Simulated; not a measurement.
**Molecular dynamics of AlH2F3 (part 1 of 3)**

The run: molecular dynamics of AlH2F3. Method and program: RKS PBE/6-31G*.

It belongs to a series of runs on one base structure; here: dynamics from the highest image of the converged band.

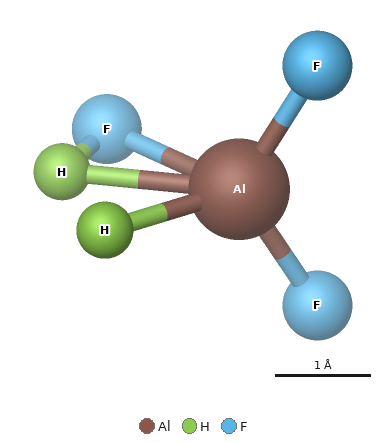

Figure 1. The structure as given in the input (ball-and-stick view, seen at a tilt). Sticks mark near contacts.

## The input
```yaml
crystal:
  periodic: [false, false, false]
  atoms:
    - { symbol: Al, position_ang: [0.009613, -0.135735, 0.036576] }
    - { symbol: H, position_ang: [0.017032, 0.132244, 1.688879] }
    - { symbol: F, position_ang: [1.434513, 0.149522, -0.764604] }
    - { symbol: F, position_ang: [-1.440244, 0.079706, -0.741298] }
    - { symbol: F, position_ang: [0.059317, -1.901673, 0.794473] }
    - { symbol: H, position_ang: [0.047567, -1.222564, 1.597974] }
basis:
  gaussian: { orbitals: "6-31G*" }
hamiltonian:
  xc: pbe
md:
  timestep: 0.5
  n_steps: 200
  ensemble: nve
  temperature: 100.0
  initial_velocities: maxwell_boltzmann
  seed: 4847
```

Hardware: 2 threads of Arm Neoverse V2, 24 GiB of memory available, shared host.

Launched with:
```bash
dft run input.yaml --threads 2 --pin off --max-ram 3072MiB --backend cpu --events-out ev --progress --plain --runs-dir out
```

## Log
```
Engine: dft, aarch64-unknown-linux-gnu
Functional definition: PBE
  parameter kappa = 0.804
  parameter beta = 0.06672455060314922
  exchange = pbe_x(kappa = kappa, mu = beta*pi^2/3)
  correlation = pbe_c(beta = beta)
680 factors; their error is unknown
mean field evaluation 1: about -14767.3723 eV, gradient 5.4e1 eV
mean field evaluation 2: about -14749.7329 eV, gradient 1.2e2 eV
mean field evaluation 4: about -14771.6711 eV, gradient 5.5e0 eV
mean field evaluation 8: about -14771.7203 eV, gradient 3.2e-2 eV
mean field evaluation 16: about -14771.6900 eV, gradient 5.1e-5 eV
mean field -14771.69001139 eV, -542.8495953076 hartree, gradient 5.1e-5 eV, S^2 0.000000; 0 other end points of the search recorded, 0 dependent functions left out
the calculation of the forces begins
reference -14771.69006071 eV, -542.8495971198 hartree; 21, 21 occupied and 47, 47 virtual orbitals, 680 factors
md step     0: t =     0.00 fs  T =   100.0 K  F+E_penalty+E_count = -14771.69001139 eV  E_kin = 0.051704 eV  conserved = -14771.63830739 eV  (24 SCF iters)
these checks for a lower state are left out or cut short: starts, cluster_reference, orbital_swaps, neighbouring_geometries, increment
680 factors; their error is unknown
mean field -14771.68882991 eV, -542.8495518887 hartree, gradient 1.1e-5 eV, S^2 0.000000; 0 other end points of the search recorded, 0 dependent functions left out
the calculation of the forces begins
reference -14771.68887923 eV, -542.8495537013 hartree; 21, 21 occupied and 47, 47 virtual orbitals, 680 factors
md step     1: t =     0.50 fs  T =    97.7 K  F+E_penalty+E_count = -14771.68882991 eV  E_kin = 0.050530 eV  conserved = -14771.63829943 eV  (28 SCF iters)
[... from here on the SCF iterations and repeated set-up lines of each step are left out, up to the last step ...]
md step     2: t =     1.00 fs  T =    92.9 K  F+E_penalty+E_count = -14771.68628903 eV  E_kin = 0.048014 eV  conserved = -14771.63827493 eV  (28 SCF iters)
md step     3: t =     1.50 fs  T =    86.2 K  F+E_penalty+E_count = -14771.68279282 eV  E_kin = 0.044555 eV  conserved = -14771.63823751 eV  (28 SCF iters)
md step     4: t =     2.00 fs  T =    78.8 K  F+E_penalty+E_count = -14771.67894181 eV  E_kin = 0.040747 eV  conserved = -14771.63819494 eV  (28 SCF iters)
md step     5: t =     2.50 fs  T =    72.1 K  F+E_penalty+E_count = -14771.67541043 eV  E_kin = 0.037253 eV  conserved = -14771.63815757 eV  (28 SCF iters)
md step     6: t =     3.00 fs  T =    67.0 K  F+E_penalty+E_count = -14771.67278723 eV  E_kin = 0.034652 eV  conserved = -14771.63813500 eV  (21 SCF iters)
md step     7: t =     3.50 fs  T =    64.4 K  F+E_penalty+E_count = -14771.67142665 eV  E_kin = 0.033294 eV  conserved = -14771.63813276 eV  (21 SCF iters)
md step     8: t =     4.00 fs  T =    64.2 K  F+E_penalty+E_count = -14771.67136389 eV  E_kin = 0.033213 eV  conserved = -14771.63815044 eV  (21 SCF iters)
md step     9: t =     4.50 fs  T =    66.0 K  F+E_penalty+E_count = -14771.67232375 eV  E_kin = 0.034142 eV  conserved = -14771.63818136 eV  (28 SCF iters)
md step    10: t =     5.00 fs  T =    68.9 K  F+E_penalty+E_count = -14771.67382001 eV  E_kin = 0.035604 eV  conserved = -14771.63821595 eV  (28 SCF iters)
md step    11: t =     5.50 fs  T =    71.7 K  F+E_penalty+E_count = -14771.67530324 eV  E_kin = 0.037058 eV  conserved = -14771.63824481 eV  (28 SCF iters)
md step    12: t =     6.00 fs  T =    73.6 K  F+E_penalty+E_count = -14771.67630607 eV  E_kin = 0.038044 eV  conserved = -14771.63826169 eV  (28 SCF iters)
md step    13: t =     6.50 fs  T =    74.0 K  F+E_penalty+E_count = -14771.67654267 eV  E_kin = 0.038278 eV  conserved = -14771.63826451 eV  (28 SCF iters)
md step    14: t =     7.00 fs  T =    72.9 K  F+E_penalty+E_count = -14771.67594500 eV  E_kin = 0.037690 eV  conserved = -14771.63825488 eV  (27 SCF iters)
md step    15: t =     7.50 fs  T =    70.4 K  F+E_penalty+E_count = -14771.67464182 eV  E_kin = 0.036405 eV  conserved = -14771.63823673 eV  (28 SCF iters)
md step    16: t =     8.00 fs  T =    67.1 K  F+E_penalty+E_count = -14771.67290009 eV  E_kin = 0.034685 eV  conserved = -14771.63821481 eV  (28 SCF iters)
md step    17: t =     8.50 fs  T =    63.6 K  F+E_penalty+E_count = -14771.67105158 eV  E_kin = 0.032858 eV  conserved = -14771.63819356 eV  (27 SCF iters)
md step    18: t =     9.00 fs  T =    60.4 K  F+E_penalty+E_count = -14771.66942275 eV  E_kin = 0.031246 eV  conserved = -14771.63817640 eV  (25 SCF iters)
md step    19: t =     9.50 fs  T =    58.2 K  F+E_penalty+E_count = -14771.66827939 eV  E_kin = 0.030114 eV  conserved = -14771.63816558 eV  (20 SCF iters)
md step    20: t =    10.00 fs  T =    57.3 K  F+E_penalty+E_count = -14771.66779017 eV  E_kin = 0.029628 eV  conserved = -14771.63816200 eV  (21 SCF iters)
md step    21: t =    10.50 fs  T =    57.7 K  F+E_penalty+E_count = -14771.66801030 eV  E_kin = 0.029845 eV  conserved = -14771.63816552 eV  (20 SCF iters)
md step    22: t =    11.00 fs  T =    59.4 K  F+E_penalty+E_count = -14771.66888277 eV  E_kin = 0.030708 eV  conserved = -14771.63817516 eV  (21 SCF iters)
md step    23: t =    11.50 fs  T =    62.0 K  F+E_penalty+E_count = -14771.67025397 eV  E_kin = 0.032065 eV  conserved = -14771.63818910 eV  (20 SCF iters)
md step    24: t =    12.00 fs  T =    65.2 K  F+E_penalty+E_count = -14771.67190146 eV  E_kin = 0.033696 eV  conserved = -14771.63820517 eV  (20 SCF iters)
md step    25: t =    12.50 fs  T =    68.4 K  F+E_penalty+E_count = -14771.67356949 eV  E_kin = 0.035349 eV  conserved = -14771.63822085 eV  (21 SCF iters)
md step    26: t =    13.00 fs  T =    71.1 K  F+E_penalty+E_count = -14771.67500991 eV  E_kin = 0.036776 eV  conserved = -14771.63823380 eV  (21 SCF iters)
md step    27: t =    13.50 fs  T =    73.1 K  F+E_penalty+E_count = -14771.67602229 eV  E_kin = 0.037781 eV  conserved = -14771.63824125 eV  (28 SCF iters)
md step    28: t =    14.00 fs  T =    74.0 K  F+E_penalty+E_count = -14771.67649168 eV  E_kin = 0.038250 eV  conserved = -14771.63824179 eV  (28 SCF iters)
md step    29: t =    14.50 fs  T =    73.8 K  F+E_penalty+E_count = -14771.67641289 eV  E_kin = 0.038178 eV  conserved = -14771.63823489 eV  (28 SCF iters)
md step    30: t =    15.00 fs  T =    72.9 K  F+E_penalty+E_count = -14771.67589847 eV  E_kin = 0.037677 eV  conserved = -14771.63822143 eV  (28 SCF iters)
md step    31: t =    15.50 fs  T =    71.5 K  F+E_penalty+E_count = -14771.67516405 eV  E_kin = 0.036960 eV  conserved = -14771.63820377 eV  (28 SCF iters)
md step    32: t =    16.00 fs  T =    70.2 K  F+E_penalty+E_count = -14771.67449062 eV  E_kin = 0.036305 eV  conserved = -14771.63818548 eV  (21 SCF iters)
md step    33: t =    16.50 fs  T =    69.6 K  F+E_penalty+E_count = -14771.67416840 eV  E_kin = 0.035998 eV  conserved = -14771.63817054 eV  (22 SCF iters)
md step    34: t =    17.00 fs  T =    70.2 K  F+E_penalty+E_count = -14771.67443369 eV  E_kin = 0.036271 eV  conserved = -14771.63816255 eV  (28 SCF iters)
md step    35: t =    17.50 fs  T =    72.0 K  F+E_penalty+E_count = -14771.67541366 eV  E_kin = 0.037250 eV  conserved = -14771.63816363 eV  (28 SCF iters)
md step    36: t =    18.00 fs  T =    75.3 K  F+E_penalty+E_count = -14771.67709387 eV  E_kin = 0.038920 eV  conserved = -14771.63817358 eV  (27 SCF iters)
md step    37: t =    18.50 fs  T =    79.5 K  F+E_penalty+E_count = -14771.67931919 eV  E_kin = 0.041129 eV  conserved = -14771.63819039 eV  (28 SCF iters)
md step    38: t =    19.00 fs  T =    84.4 K  F+E_penalty+E_count = -14771.68182633 eV  E_kin = 0.043616 eV  conserved = -14771.63821022 eV  (28 SCF iters)
md step    39: t =    19.50 fs  T =    89.1 K  F+E_penalty+E_count = -14771.68430186 eV  E_kin = 0.046073 eV  conserved = -14771.63822871 eV  (25 SCF iters)
md step    40: t =    20.00 fs  T =    93.2 K  F+E_penalty+E_count = -14771.68644962 eV  E_kin = 0.048208 eV  conserved = -14771.63824187 eV  (28 SCF iters)
md step    41: t =    20.50 fs  T =    96.3 K  F+E_penalty+E_count = -14771.68805302 eV  E_kin = 0.049806 eV  conserved = -14771.63824691 eV  (28 SCF iters)
md step    42: t =    21.00 fs  T =    98.2 K  F+E_penalty+E_count = -14771.68901982 eV  E_kin = 0.050777 eV  conserved = -14771.63824257 eV  (27 SCF iters)
md step    43: t =    21.50 fs  T =    99.0 K  F+E_penalty+E_count = -14771.68940329 eV  E_kin = 0.051174 eV  conserved = -14771.63822917 eV  (27 SCF iters)
md step    44: t =    22.00 fs  T =    99.0 K  F+E_penalty+E_count = -14771.68939901 eV  E_kin = 0.051190 eV  conserved = -14771.63820869 eV  (27 SCF iters)
md step    45: t =    22.50 fs  T =    98.9 K  F+E_penalty+E_count = -14771.68931908 eV  E_kin = 0.051136 eV  conserved = -14771.63818316 eV  (27 SCF iters)
md step    46: t =    23.00 fs  T =    99.4 K  F+E_penalty+E_count = -14771.68955417 eV  E_kin = 0.051398 eV  conserved = -14771.63815601 eV  (27 SCF iters)
md step    47: t =    23.50 fs  T =   101.3 K  F+E_penalty+E_count = -14771.69052437 eV  E_kin = 0.052394 eV  conserved = -14771.63813032 eV  (27 SCF iters)
md step    48: t =    24.00 fs  T =   105.5 K  F+E_penalty+E_count = -14771.69263131 eV  E_kin = 0.054522 eV  conserved = -14771.63810891 eV  (27 SCF iters)
md step    49: t =    24.50 fs  T =   112.4 K  F+E_penalty+E_count = -14771.69621535 eV  E_kin = 0.058122 eV  conserved = -14771.63809380 eV  (26 SCF iters)
md step    50: t =    25.00 fs  T =   122.7 K  F+E_penalty+E_count = -14771.70152399 eV  E_kin = 0.063438 eV  conserved = -14771.63808613 eV  (27 SCF iters)
md step    51: t =    25.50 fs  T =   136.6 K  F+E_penalty+E_count = -14771.70869456 eV  E_kin = 0.070608 eV  conserved = -14771.63808614 eV  (27 SCF iters)
md step    52: t =    26.00 fs  T =   154.1 K  F+E_penalty+E_count = -14771.71775200 eV  E_kin = 0.079659 eV  conserved = -14771.63809288 eV  (27 SCF iters)
md step    53: t =    26.50 fs  T =   175.1 K  F+E_penalty+E_count = -14771.72862206 eV  E_kin = 0.090517 eV  conserved = -14771.63810493 eV  (27 SCF iters)
md step    54: t =    27.00 fs  T =   199.3 K  F+E_penalty+E_count = -14771.74115553 eV  E_kin = 0.103035 eV  conserved = -14771.63812025 eV  (27 SCF iters)
md step    55: t =    27.50 fs  T =   226.3 K  F+E_penalty+E_count = -14771.75516069 eV  E_kin = 0.117024 eV  conserved = -14771.63813661 eV  (27 SCF iters)
md step    56: t =    28.00 fs  T =   255.9 K  F+E_penalty+E_count = -14771.77043915 eV  E_kin = 0.132287 eV  conserved = -14771.63815184 eV  (27 SCF iters)
md step    57: t =    28.50 fs  T =   287.5 K  F+E_penalty+E_count = -14771.78682061 eV  E_kin = 0.148657 eV  conserved = -14771.63816385 eV  (27 SCF iters)
md step    58: t =    29.00 fs  T =   321.1 K  F+E_penalty+E_count = -14771.80419345 eV  E_kin = 0.166022 eV  conserved = -14771.63817133 eV  (25 SCF iters)
md step    59: t =    29.50 fs  T =   356.6 K  F+E_penalty+E_count = -14771.82252615 eV  E_kin = 0.184353 eV  conserved = -14771.63817305 eV  (27 SCF iters)
md step    60: t =    30.00 fs  T =   394.0 K  F+E_penalty+E_count = -14771.84188079 eV  E_kin = 0.203712 eV  conserved = -14771.63816920 eV  (27 SCF iters)
md step    61: t =    30.50 fs  T =   433.7 K  F+E_penalty+E_count = -14771.86241352 eV  E_kin = 0.224254 eV  conserved = -14771.63815973 eV  (27 SCF iters)
md step    62: t =    31.00 fs  T =   476.2 K  F+E_penalty+E_count = -14771.88436838 eV  E_kin = 0.246222 eV  conserved = -14771.63814588 eV  (27 SCF iters)
md step    63: t =    31.50 fs  T =   522.1 K  F+E_penalty+E_count = -14771.90805702 eV  E_kin = 0.269928 eV  conserved = -14771.63812904 eV  (27 SCF iters)
md step    64: t =    32.00 fs  T =   571.9 K  F+E_penalty+E_count = -14771.93382475 eV  E_kin = 0.295712 eV  conserved = -14771.63811266 eV  (26 SCF iters)
md step    65: t =    32.50 fs  T =   626.4 K  F+E_penalty+E_count = -14771.96199159 eV  E_kin = 0.323890 eV  conserved = -14771.63810166 eV  (27 SCF iters)
md step    66: t =    33.00 fs  T =   686.0 K  F+E_penalty+E_count = -14771.99277297 eV  E_kin = 0.354671 eV  conserved = -14771.63810154 eV  (27 SCF iters)
md step    67: t =    33.50 fs  T =   750.6 K  F+E_penalty+E_count = -14772.02619728 eV  E_kin = 0.388082 eV  conserved = -14771.63811551 eV  (27 SCF iters)
md step    68: t =    34.00 fs  T =   819.9 K  F+E_penalty+E_count = -14772.06205625 eV  E_kin = 0.423913 eV  conserved = -14771.63814306 eV  (27 SCF iters)
md step    69: t =    34.50 fs  T =   893.0 K  F+E_penalty+E_count = -14772.09991763 eV  E_kin = 0.461738 eV  conserved = -14771.63817919 eV  (27 SCF iters)
md step    70: t =    35.00 fs  T =   969.0 K  F+E_penalty+E_count = -14772.13920785 eV  E_kin = 0.500992 eV  conserved = -14771.63821589 eV  (27 SCF iters)
md step    71: t =    35.50 fs  T =  1046.5 K  F+E_penalty+E_count = -14772.17933860 eV  E_kin = 0.541093 eV  conserved = -14771.63824558 eV  (27 SCF iters)
md step    72: t =    36.00 fs  T =  1124.8 K  F+E_penalty+E_count = -14772.21982639 eV  E_kin = 0.581562 eV  conserved = -14771.63826466 eV  (27 SCF iters)
md step    73: t =    36.50 fs  T =  1203.2 K  F+E_penalty+E_count = -14772.26035480 eV  E_kin = 0.622080 eV  conserved = -14771.63827440 eV  (27 SCF iters)
md step    74: t =    37.00 fs  T =  1281.3 K  F+E_penalty+E_count = -14772.30075685 eV  E_kin = 0.662476 eV  conserved = -14771.63828102 eV  (26 SCF iters)
md step    75: t =    37.50 fs  T =  1358.9 K  F+E_penalty+E_count = -14772.34092323 eV  E_kin = 0.702630 eV  conserved = -14771.63829275 eV  (26 SCF iters)
md step    76: t =    38.00 fs  T =  1435.8 K  F+E_penalty+E_count = -14772.38067628 eV  E_kin = 0.742360 eV  conserved = -14771.63831632 eV  (27 SCF iters)
md step    77: t =    38.50 fs  T =  1511.1 K  F+E_penalty+E_count = -14772.41966430 eV  E_kin = 0.781310 eV  conserved = -14771.63835433 eV  (24 SCF iters)
md step    78: t =    39.00 fs  T =  1583.9 K  F+E_penalty+E_count = -14772.45732679 eV  E_kin = 0.818925 eV  conserved = -14771.63840227 eV  (26 SCF iters)
md step    79: t =    39.50 fs  T =  1652.7 K  F+E_penalty+E_count = -14772.49296343 eV  E_kin = 0.854514 eV  conserved = -14771.63844956 eV  (27 SCF iters)
md step    80: t =    40.00 fs  T =  1716.3 K  F+E_penalty+E_count = -14772.52589173 eV  E_kin = 0.887408 eV  conserved = -14771.63848418 eV  (27 SCF iters)
md step    81: t =    40.50 fs  T =  1773.8 K  F+E_penalty+E_count = -14772.55562533 eV  E_kin = 0.917126 eV  conserved = -14771.63849953 eV  (26 SCF iters)
md step    82: t =    41.00 fs  T =  1824.7 K  F+E_penalty+E_count = -14772.58196648 eV  E_kin = 0.943466 eV  conserved = -14771.63850064 eV  (27 SCF iters)
md step    83: t =    41.50 fs  T =  1869.1 K  F+E_penalty+E_count = -14772.60492586 eV  E_kin = 0.966423 eV  conserved = -14771.63850287 eV  (27 SCF iters)
md step    84: t =    42.00 fs  T =  1906.9 K  F+E_penalty+E_count = -14772.62449057 eV  E_kin = 0.985969 eV  conserved = -14771.63852198 eV  (25 SCF iters)
md step    85: t =    42.50 fs  T =  1937.6 K  F+E_penalty+E_count = -14772.64039369 eV  E_kin = 1.001831 eV  conserved = -14771.63856222 eV  (26 SCF iters)
md step    86: t =    43.00 fs  T =  1960.1 K  F+E_penalty+E_count = -14772.65206702 eV  E_kin = 1.013457 eV  conserved = -14771.63860994 eV  (26 SCF iters)
md step    87: t =    43.50 fs  T =  1973.2 K  F+E_penalty+E_count = -14772.65884465 eV  E_kin = 1.020201 eV  conserved = -14771.63864389 eV  (25 SCF iters)
md step    88: t =    44.00 fs  T =  1975.9 K  F+E_penalty+E_count = -14772.66028559 eV  E_kin = 1.021638 eV  conserved = -14771.63864798 eV  (25 SCF iters)
md step    89: t =    44.50 fs  T =  1968.5 K  F+E_penalty+E_count = -14772.65641324 eV  E_kin = 1.017792 eV  conserved = -14771.63862091 eV  (24 SCF iters)
md step    90: t =    45.00 fs  T =  1951.8 K  F+E_penalty+E_count = -14772.64773640 eV  E_kin = 1.009163 eV  conserved = -14771.63857388 eV  (25 SCF iters)
md step    91: t =    45.50 fs  T =  1927.4 K  F+E_penalty+E_count = -14772.63507228 eV  E_kin = 0.996549 eV  conserved = -14771.63852310 eV  (25 SCF iters)
md step    92: t =    46.00 fs  T =  1897.0 K  F+E_penalty+E_count = -14772.61929023 eV  E_kin = 0.980809 eV  conserved = -14771.63848090 eV  (25 SCF iters)
md step    93: t =    46.50 fs  T =  1861.9 K  F+E_penalty+E_count = -14772.60111537 eV  E_kin = 0.962666 eV  conserved = -14771.63844981 eV  (26 SCF iters)
md step    94: t =    47.00 fs  T =  1823.2 K  F+E_penalty+E_count = -14772.58108580 eV  E_kin = 0.942664 eV  conserved = -14771.63842177 eV  (26 SCF iters)
md step    95: t =    47.50 fs  T =  1781.9 K  F+E_penalty+E_count = -14772.55968023 eV  E_kin = 0.921298 eV  conserved = -14771.63838174 eV  (25 SCF iters)
md step    96: t =    48.00 fs  T =  1739.2 K  F+E_penalty+E_count = -14772.53755182 eV  E_kin = 0.899236 eV  conserved = -14771.63831620 eV  (24 SCF iters)
md step    97: t =    48.50 fs  T =  1697.2 K  F+E_penalty+E_count = -14772.51573196 eV  E_kin = 0.877508 eV  conserved = -14771.63822424 eV  (25 SCF iters)
md step    98: t =    49.00 fs  T =  1658.5 K  F+E_penalty+E_count = -14772.49564505 eV  E_kin = 0.857523 eV  conserved = -14771.63812197 eV  (25 SCF iters)
md step    99: t =    49.50 fs  T =  1626.2 K  F+E_penalty+E_count = -14772.47886358 eV  E_kin = 0.840827 eV  conserved = -14771.63803666 eV  (25 SCF iters)
md step   100: t =    50.00 fs  T =  1602.8 K  F+E_penalty+E_count = -14772.46669990 eV  E_kin = 0.828710 eV  conserved = -14771.63799035 eV  (25 SCF iters)
md step   101: t =    50.50 fs  T =  1589.6 K  F+E_penalty+E_count = -14772.45987664 eV  E_kin = 0.821891 eV  conserved = -14771.63798605 eV  (25 SCF iters)
md step   102: t =    51.00 fs  T =  1586.9 K  F+E_penalty+E_count = -14772.45848272 eV  E_kin = 0.820475 eV  conserved = -14771.63800725 eV  (25 SCF iters)
md step   103: t =    51.50 fs  T =  1594.0 K  F+E_penalty+E_count = -14772.46221568 eV  E_kin = 0.824183 eV  conserved = -14771.63803260 eV  (25 SCF iters)
md step   104: t =    52.00 fs  T =  1610.4 K  F+E_penalty+E_count = -14772.47070190 eV  E_kin = 0.832651 eV  conserved = -14771.63805070 eV  (25 SCF iters)
md step   105: t =    52.50 fs  T =  1635.5 K  F+E_penalty+E_count = -14772.48366739 eV  E_kin = 0.845602 eV  conserved = -14771.63806577 eV  (25 SCF iters)
md step   106: t =    53.00 fs  T =  1668.7 K  F+E_penalty+E_count = -14772.50087353 eV  E_kin = 0.862782 eV  conserved = -14771.63809165 eV  (25 SCF iters)
md step   107: t =    53.50 fs  T =  1709.3 K  F+E_penalty+E_count = -14772.52190143 eV  E_kin = 0.883760 eV  conserved = -14771.63814162 eV  (25 SCF iters)
md step   108: t =    54.00 fs  T =  1755.6 K  F+E_penalty+E_count = -14772.54594222 eV  E_kin = 0.907722 eV  conserved = -14771.63822007 eV  (25 SCF iters)
```

Run time: the PBE/6-31G* dynamics run behind this (6 atoms in its input) took 2.8 min (wall time) on 2 threads of Arm Neoverse V2. The machine was shared, so the time is rough. The program was a development build.
